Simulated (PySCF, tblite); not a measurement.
# C₆H₆F₂Ge: geometry, infrared bands and NMR shifts

What infrared bands and NMR shifts should C₆H₆F₂Ge (`C#[C][Ge@]1([F])[CH2]C=[C]1CF`) show?

Programs: tblite 0.8.0 and PySCF 2.14.0, with density-fitted response routines of our own. Each step states its level of theory. These are calculated values for one molecule in the gas phase, unless marked as measured. Atoms are numbered from 0 throughout.

### 1 The molecule as given

15 atoms, charge 0, multiplicity 1; geometry from: force field or distance geometry start.

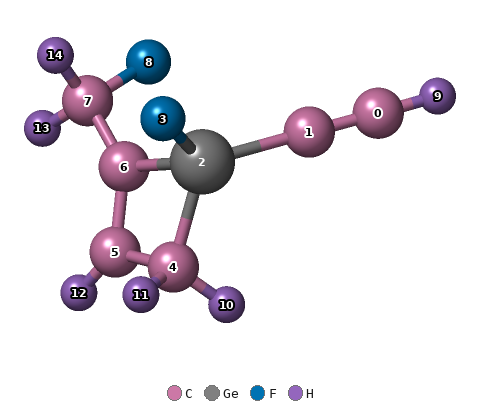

The starting geometry (carbon pink, germanium grey, fluorine blue, hydrogen purple), atoms numbered; sticks join atoms by distance.

### 2 Geometry optimisation with GFN2-xTB

What the job is given:

```
{"job": {"kind": "relax", "xc": "GFN2-xTB", "basis": "xTB"}, "charge": 0, "multiplicity": 1}
C      2.839500     1.739800     0.602200
C      1.984500     0.889400     0.684200
Ge     0.675400    -0.465600     0.837900
F      0.390900    -1.179700     2.401200
C      0.540400    -1.589700    -0.569000
C     -0.756200    -1.068500    -1.137200
C     -0.947200    -0.084700    -0.163900
C     -2.015700     0.930600     0.051200
F     -1.480600     2.191200    -0.063100
H      3.565600     2.494900     0.527500
H      1.373700    -1.444000    -1.295100
H      0.438700    -2.647700    -0.248300
H     -1.337100    -1.359400    -1.992300
H     -2.814200     0.794700    -0.717700
H     -2.462000     0.806600     1.060600
```

Launch:

```bash
$ OMP_NUM_THREADS=1 python probes_run.py task.json out
```

One launch serves the whole session: the jobs run in the order shown.

The program printed:

```text
step      E/eV     max force
  0    -738.74344    6.281
  1    -739.32272    2.413
  2    -739.40407    3.888
  3    -739.55147    1.934
  4    -739.65711    1.019
  5    -739.71975    0.671
  6    -739.79230    0.729
  7    -739.82592    0.500
  8    -739.84829    0.360
  9    -739.86097    0.344
 10    -739.87370    0.284
 11    -739.88415    0.286
 12    -739.89219    0.313
 13    -739.89872    0.292
 14    -739.90485    0.217
 15    -739.91014    0.222
 16    -739.91473    0.184
 17    -739.91896    0.146
 18    -739.92273    0.126
 19    -739.92567    0.144
 20    -739.92776    0.124
 21    -739.92970    0.125
 22    -739.93236    0.158
 23    -739.93577    0.214
 24    -739.93918    0.193
 25    -739.94182    0.119
 26    -739.94375    0.127
 27    -739.94548    0.140
 28    -739.94730    0.184
 29    -739.94889    0.150
 30    -739.95014    0.074
 31    -739.95123    0.090
 32    -739.95239    0.119
 33    -739.95379    0.140
 34    -739.95527    0.100
 35    -739.95646    0.084
 36    -739.95736    0.081
 37    -739.95836    0.108
 38    -739.95991    0.150
 39    -739.96219    0.168
 40    -739.96472    0.139
 41    -739.96660    0.081
 42    -739.96760    0.074
 43    -739.96834    0.080
 44    -739.96930    0.079
 45    -739.97036    0.085
 46    -739.97133    0.160
 47    -739.97197    0.079
 48    -739.97277    0.094
 49    -739.97343    0.064
 50    -739.97408    0.069
 51    -739.97445    0.107
 52    -739.97521    0.145
 53    -739.97586    0.120
 54    -739.97652    0.049
 55    -739.97691    0.064
 56    -739.97726    0.104
 57    -739.97774    0.124
 58    -739.97828    0.096
 59    -739.97869    0.044
 60    -739.97895    0.044
 61    -739.97919    0.070
 62    -739.97946    0.067
 63    -739.97969    0.037
 64    -739.97982    0.034
 65    -739.97991    0.031
 66    -739.97999    0.042
 67    -739.98008    0.029
 68    -739.98014    0.017
 69    -739.98018    0.017
 70    -739.98023    0.026
 71    -739.98029    0.032
 72    -739.98035    0.018
 73    -739.98038    0.017
 74    -739.98041    0.018
 75    -739.98045    0.030
 76    -739.98053    0.040
 77    -739.98063    0.037
 78    -739.98072    0.032
 79    -739.98078    0.023
 80    -739.98084    0.024
 81    -739.98089    0.027
 82    -739.98095    0.021
 83    -739.98100    0.022
 84    -739.98104    0.020
 85    -739.98108    0.018
 86    -739.98111    0.013
 87    -739.98113    0.010
 88    -739.98114    0.011
 89    -739.98115    0.013
 90    -739.98118    0.018
 91    -739.98124    0.028
 92    -739.98135    0.035
 93    -739.98150    0.035
 94    -739.98165    0.030
 95    -739.98176    0.033
 96    -739.98184    0.029
 97    -739.98190    0.031
 98    -739.98198    0.030
 99    -739.98215    0.035
100    -739.98226    0.040
101    -739.98242    0.032
102    -739.98252    0.020
103    -739.98260    0.021
104    -739.98266    0.028
105    -739.98270    0.025
106    -739.98276    0.021
107    -739.98284    0.024
108    -739.98292    0.030
109    -739.98297    0.023
110    -739.98300    0.018
111    -739.98302    0.017
112    -739.98304    0.021
113    -739.98309    0.021
114    -739.98315    0.021
115    -739.98320    0.017
116    -739.98322    0.012
117    -739.98324    0.010
118    -739.98326    0.011
119    -739.98328    0.007
```

Relaxation path: (not every step is listed)

```
step  energy from step 0 (eV)  largest force (eV/Å)
   0                   0.0000                6.2806
   1                  -0.5793                2.4127
   2                  -0.6606                3.8877
   3                  -0.8080                1.9340
   4                  -0.9137                1.0186
   5                  -0.9763                0.6713
   6                  -1.0489                0.7288
   7                  -1.0825                0.5003
   8                  -1.1049                0.3600
  18                  -1.1793                0.1257
  28                  -1.2039                0.1838
  38                  -1.2165                0.1498
  48                  -1.2293                0.0935
  58                  -1.2348                0.0961
  68                  -1.2367                0.0170
  78                  -1.2373                0.0318
  88                  -1.2377                0.0110
  98                  -1.2385                0.0295
 108                  -1.2395                0.0297
 114                  -1.2397                0.0206
 115                  -1.2398                0.0169
 116                  -1.2398                0.0124
 117                  -1.2398                0.0102
 118                  -1.2398                0.0106
 119                  -1.2398                0.0075
```

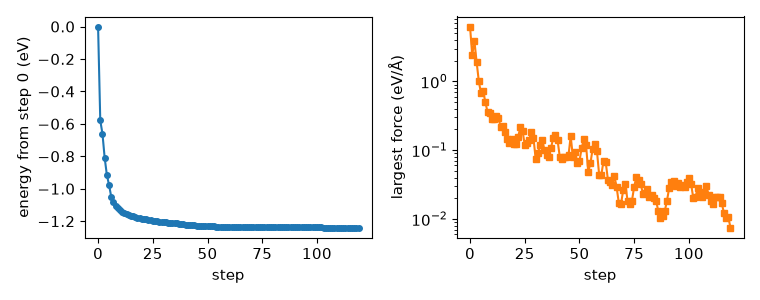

Energy and force, step by step.

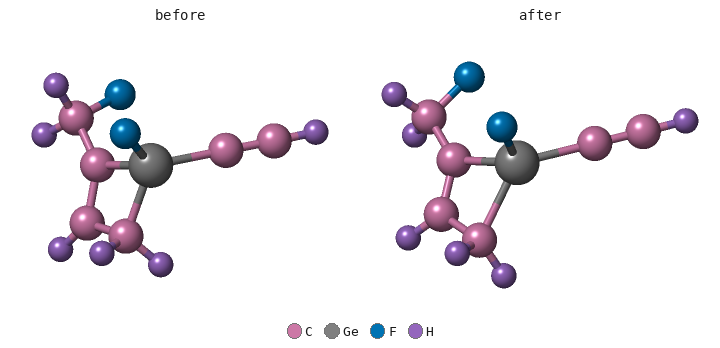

The geometry before (left) and after (right).

Close pairs (by a distance rule), those that changed most:

```csv
bond,before (Å),after (Å),change (Å)
Ge2–C4,1.806,2.042,+0.236
C5–C6,1.397,1.333,-0.065
Ge2–C6,1.945,1.993,+0.049
Ge2–F3,1.742,1.781,+0.039
C1–Ge2,1.890,1.921,+0.031
C4–H10,1.115,1.088,-0.026
C4–H11,1.110,1.089,-0.021
C7–H13,1.117,1.097,-0.020
```

The next job starts from the end point, and lists it.

### 3 Infrared spectrum with GFN2-xTB

What the job is given:

```
{"job": {"kind": "ir", "xc": "GFN2-xTB", "basis": "xTB"}, "charge": 0, "multiplicity": 1}
C      3.071471     1.863643     0.774142
C      2.194611     1.041691     0.741594
Ge     0.786974    -0.263636     0.668392
F      0.721436    -0.856105     2.347011
C      0.501850    -1.757757    -0.693965
C     -0.833317    -1.118638    -0.957437
C     -1.006665    -0.053614    -0.175607
C     -2.140864     0.895679    -0.057852
F     -1.668507     2.110365     0.388191
H      3.840385     2.583286     0.811966
H      1.146554    -1.797113    -1.569958
H      0.422510    -2.761796    -0.279748
H     -1.530369    -1.509679    -1.683900
H     -2.636693     1.076086    -1.019297
H     -2.873789     0.555578     0.684556
```

The program printed:

```text
mode    cm-1     km/mol
  1      30.5      5.88
  2      52.4      1.11
  3      64.8      0.09
  4     111.2      1.90
  5     124.2      8.42
  6     129.5     16.19
  7     223.0      4.89
  8     238.7     36.02
  9     260.6     19.62
 10     326.2      8.21
 11     372.5      5.41
 12     443.1    140.22
 13     471.9     39.98
 14     484.3     15.74
 15     524.5     51.51
 16     668.4     37.94
 17     672.2     23.07
 18     681.6     55.72
 19     684.9     43.46
 20     805.3      8.40
 21     944.5      0.78
 22     980.6     12.55
 23    1014.4     62.36
 24    1041.2      4.61
 25    1123.8      1.75
 26    1137.8      4.01
 27    1170.0      2.70
 28    1191.7      4.36
 29    1290.4     12.32
 30    1417.6      0.99
 31    1423.8      4.13
 32    1666.3      1.33
 33    2174.2     26.63
 34    2910.2     19.83
 35    2919.9     30.01
 36    2975.2     22.63
 37    2989.1     28.32
 38    3061.3     57.36
 39    3336.5      5.14
```

Which atoms move in the most intense modes:

| cm⁻¹ | km/mol | atoms |
| --- | --- | --- |
| 443 | 140.2 | F3 61 %, Ge2 24 % |
| 472 | 40.0 | C0 20 %, C1 17 %, Ge2 16 %, C6 12 % |
| 524 | 51.5 | Ge2 24 %, C6 22 %, C5 13 %, F8 12 % |
| 668 | 37.9 | H9 82 %, C0 16 % |
| 682 | 55.7 | C4 28 %, H10 23 %, C5 12 %, C7 11 % |
| 685 | 43.5 | H11 30 %, C4 29 %, C5 10 % |
| 1014 | 62.4 | C7 53 %, F8 37 % |
| 3061 | 57.4 | H12 92 % |

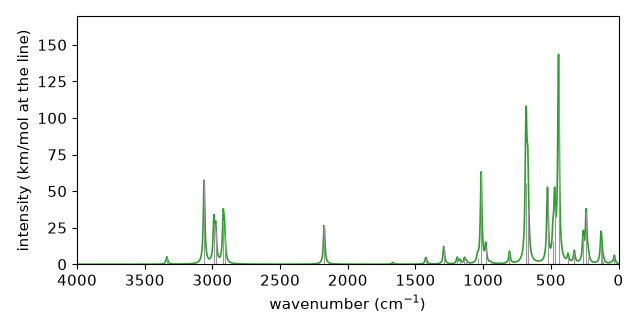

The infrared spectrum from these modes, unscaled. Lines are broadened to a width of 14 cm⁻¹ (Lorentzian).

### 4 Nuclear shieldings: PBE0/pcSseg-1

Same as in step 3 but for these lines:

```diff
@@ -1,2 +1,2 @@
-{"job": {"kind": "ir", "xc": "GFN2-xTB", "basis": "xTB"}, "charge": 0, "multiplicity": 1}
+{"job": {"kind": "nmr", "xc": "PBE0", "basis": "pcSseg-1"}, "charge": 0, "multiplicity": 1}
 C      3.071471     1.863643     0.774142
```

Level: GIAO PBE0/pcSseg-1 NMR shielding, non-relativistic, gas phase.

The program printed:

```text
coarse grid: 63928 points
cycle   1  E = -2507.6893918414  dE =  4.542e-01  |g| = 1.207e+00  |ddm| = 4.111e+00
cycle   2  E = -2507.4953274074  dE =  1.941e-01  |g| = 1.658e+00  |ddm| = 1.988e+00
cycle   3  E = -2507.8510844106  dE = -3.558e-01  |g| = 2.630e-01  |ddm| = 1.325e+00
cycle   4  E = -2507.8613028373  dE = -1.022e-02  |g| = 9.535e-02  |ddm| = 2.478e-01
cycle   5  E = -2507.8625879896  dE = -1.285e-03  |g| = 4.180e-02  |ddm| = 7.713e-02
cycle   6  E = -2507.8629962267  dE = -4.082e-04  |g| = 8.650e-03  |ddm| = 3.195e-02
cycle   7  E = -2507.8630134760  dE = -1.725e-05  |g| = 2.327e-03  |ddm| = 9.266e-03
cycle   8  E = -2507.8630147480  dE = -1.272e-06  |g| = 6.316e-04  |ddm| = 2.341e-03
final grid: 135728 points
cycle   9  E = -2507.8630607181  dE =  1.111e-07  |g| = 1.078e-03  |ddm| = 2.446e-03
cycle  10  E = -2507.8630601258  dE =  5.922e-07  |g| = 1.897e-03  |ddm| = 2.624e-03
cycle  11  E = -2507.8630609822  dE = -8.563e-07  |g| = 1.763e-04  |ddm| = 1.692e-03
cycle  12  E = -2507.8630609887  dE = -6.565e-09  |g| = 2.770e-05  |ddm| = 1.507e-04
cycle  13  E = -2507.8630609889  dE = -1.528e-10  |g| = 1.253e-05  |ddm| = 2.876e-05
converged SCF energy = -2507.8630609889

GIAO shielding tensors (ppm)
atom      isotropic    diamagn.    paramagn.     s11        s22        s33       span
  0 C       85.162     258.941    -173.779     -0.949      5.541    250.894    251.843
  1 C      101.628     268.418    -166.790      3.321      9.644    291.918    288.597
  2 Ge    1324.239    2750.365   -1426.125   1257.342   1320.218   1395.159    137.817
  3 F      340.278     473.943    -133.665    322.700    329.615    368.519     45.819
  4 C      139.537     254.187    -114.650    101.587    147.537    169.486     67.900
  5 C       38.542     256.597    -218.055    -70.670     37.336    148.959    219.629
  6 C       18.334     263.695    -245.361    -60.541     38.501     77.043    137.584
  7 C      103.451     238.746    -135.295     73.668     85.879    150.806     77.138
  8 F      411.859     473.876     -62.017    351.599    414.059    469.920    118.321
  9 H       29.631      32.613      -2.982     24.462     24.582     39.849     15.387
 10 H       28.728      29.847      -1.119     24.984     26.773     34.426      9.442
 11 H       28.657      29.318      -0.661     25.092     26.542     34.336      9.244
 12 H       24.831      31.958      -7.127     23.742     24.124     26.625      2.883
 13 H       26.349      27.396      -1.047     22.127     26.876     30.046      7.919
 14 H       26.346      26.757      -0.411     22.404     26.575     30.058      7.655
```

Run time: 71 s. Hardware: 1 thread of Intel Xeon at 2.70GHz, shared host; peak memory 0.94 GiB.

The references, computed at this level on geometries of the same kind, shield at (ppm): 1H TMS 31.72, 13C TMS 186.9, 19F CFCl3 170.9, 73Ge GeMe4 1331. Their shielding less the atom's gives the shift. The references are single molecules in the gas phase, so shifts against H2O, NH3, PH3, H3PO4 or CFCl3 are not on the usual liquid scales and can be off by tens of ppm.

```
atoms                                       environment  σ (ppm)  δ (ppm)
   C6                   fully substituted alkene carbon     18.3    168.6
   C5                                         alkene CH     38.5    148.4
   C0                            terminal alkyne carbon     85.2    101.8
   C1                                     alkyne carbon    101.6     85.3
   C7                       allylic sp3 CH2 bonded to F    103.5     83.5
   C4                      allylic sp3 CH2 bonded to Ge    139.5     47.4
  H12                          hydrogen on an alkene CH    24.83     6.89
  H14        hydrogen on an allylic sp3 CH2 bonded to F    26.35     5.37
  H13        hydrogen on an allylic sp3 CH2 bonded to F    26.35     5.37
  H11       hydrogen on an allylic sp3 CH2 bonded to Ge    28.66     3.06
  H10       hydrogen on an allylic sp3 CH2 bonded to Ge    28.73     2.99
   H9              hydrogen on a terminal alkyne carbon    29.63     2.09
  Ge2  germanium bonded to 3 C, F, in a 4-membered ring     1324        7
   F3                             fluorine bonded to Ge    340.3   -169.3
   F8                         fluorine on an sp3 carbon    411.9   -240.9
```

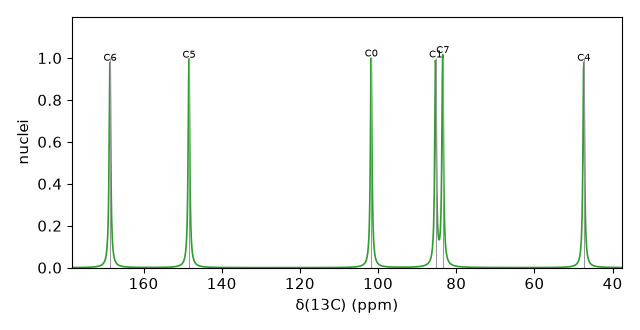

13C lines at the computed shifts, without couplings. Lines are broadened to a width of 0.48 ppm (Lorentzian).

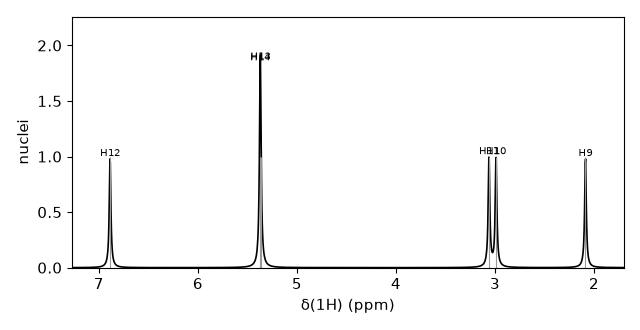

1H lines at the computed shifts, without couplings. Lines are broadened to a width of 0.02 ppm (Lorentzian).

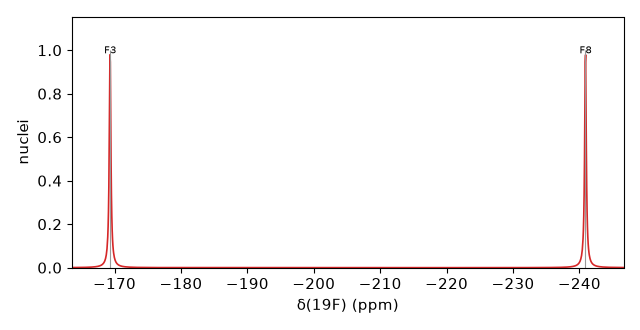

19F lines at the computed shifts, without couplings. Lines are broadened to a width of 0.29 ppm (Lorentzian).

Charges from the same density, by scheme (e):

| atoms | Mulliken | IAO | Hirshfeld | ESP fit |
| --- | --- | --- | --- | --- |
| C0 | -0.26 | -0.16 | -0.07 | -0.26 |
| C1 | -0.19 | -0.30 | -0.15 | -0.25 |
| Ge2 | 1.40 | 1.17 | 0.51 | 0.91 |
| F3 | -0.49 | -0.52 | -0.27 | -0.37 |
| C4 | -0.46 | -0.50 | -0.14 | -0.66 |
| C5 | -0.02 | -0.12 | -0.04 | 0.01 |
| C6 | -0.63 | -0.25 | -0.09 | -0.23 |
| C7 | 0.28 | 0.03 | 0.02 | 0.01 |
| F8 | -0.34 | -0.33 | -0.13 | -0.21 |

IAO charges:

C0 -0.16; C1 -0.30; Ge2 1.17; F3 -0.52; C4 -0.50; C5 -0.12; C6 -0.25; C7 0.03; F8 -0.33; H9 0.21; H10 0.15; H11 0.16; H12 0.15; H13 0.15; H14 0.16

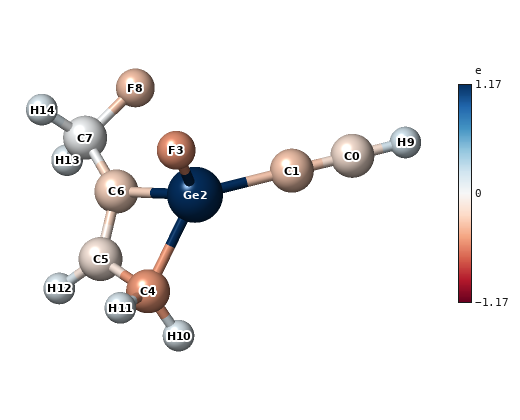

IAO charges, as colours on the atoms.

Mayer bond orders: C0–C1 2.67, C1–Ge2 0.76, Ge2–F3 0.82, Ge2–C4 0.90, C4–C5 0.98, C5–C6 1.72, C6–C7 1.06, C7–F8 0.89, C6–Ge2 0.81.

Ring of atoms Ge2, C4, C5, C6: NICS(0) -1.4, NICS(1) -2.7, NICS(1)zz 2.3 ppm (means of both faces).

### 5 What came out

```
                                 quantity                                      value
strongest single infrared mode (GFN2-xTB)                       443 cm⁻¹, 140 km/mol
             zero-point energy (GFN2-xTB)                              60.2 kcal/mol
   13C shifts against TMS (PBE0/pcSseg-1)  168.6, 148.4, 101.8, 85.3, 83.5, 47.4 ppm
    1H shifts against TMS (PBE0/pcSseg-1)     6.89, 5.37, 5.37, 3.06, 2.99, 2.09 ppm
73Ge shifts against GeMe4 (PBE0/pcSseg-1)                                      7 ppm
 19F shifts against CFCl3 (PBE0/pcSseg-1)                         -169.3, -240.9 ppm
```

What this shows: Relaxing lowered the energy by 1.240 eV in 119 steps; the close pair that moved most is Ge2–C4, from 1.806 to 2.042 Å. All 39 modes are real, so the xTB geometry is a minimum. The strongest single mode, at 443 cm⁻¹, moves mainly F3. GFN2-xTB is a fitted tight-binding method: band positions and strengths are rough. Its intensities can rank the bands wrongly. H12 (hydrogen on an alkene CH) lies farthest downfield among hydrogen, at 6.89 ppm; attached to an sp2 carbon and in the plane of the double bond. At PBE0/pcSseg-1: The largest span, 289 ppm, is at C1, where the paramagnetic term is -167 ppm. Spin-orbit coupling is left out, which matters for shieldings and couplings at and beside the heavy atoms.
